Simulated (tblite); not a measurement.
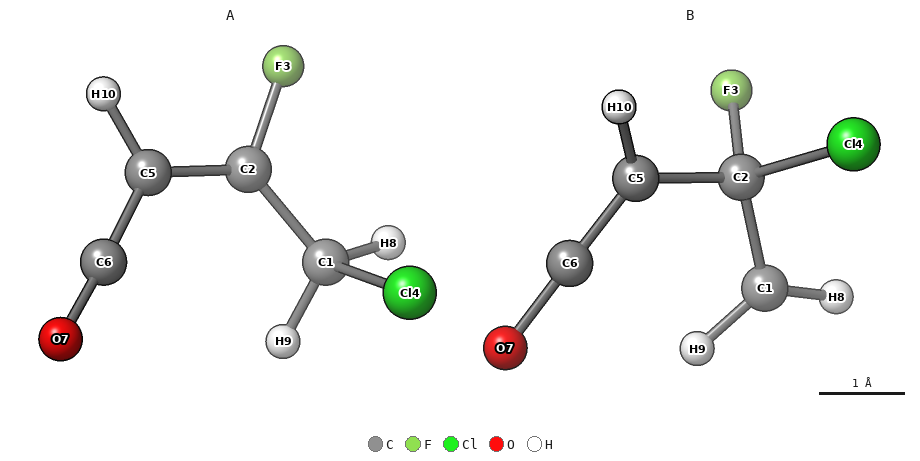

Two geometries of C$_{4}$H$_{3}$ClFO (multiplicity 2), drawn at one scale. One is the start of a relaxation, the other its converged end. The picture is a ball-and-stick view, seen at a tilt.

Theory: GFN2-xTB geometry optimisation, gas phase in tblite 0.8.0. 

Which of the two is the end point?

Structure A is the relaxed one. The largest move after the best rigid fit is that of Cl4, 1.77 Å. By element the largest moves are Cl 1.77 Å, H 1.10 Å, O 0.97 Å, C 0.49 Å, F 0.38 Å. Some distances before and after: C2–Cl4 1.788 → 2.749 Å, Cl4–C5 2.632 → 3.462 Å, C1–Cl4 2.625 → 1.869 Å, C6–O7 1.264 → 1.160 Å. New bonds form, among them: C1–Cl4 (2.62 → 1.87 Å). Bonds break, among them: C2–Cl4 (1.79 → 2.75 Å). Bond angles that change, for instance: C1–C2–C5 111.5° → 126.5°, F3–C2–C5 107.1° → 116.1°, C2–C5–C6 117.7° → 126.5°. Over 99 geometry steps the energy falls by 156.5 kJ/mol. Cost: 0.41 s on 1 thread of Arm Neoverse V2, on a shared host.
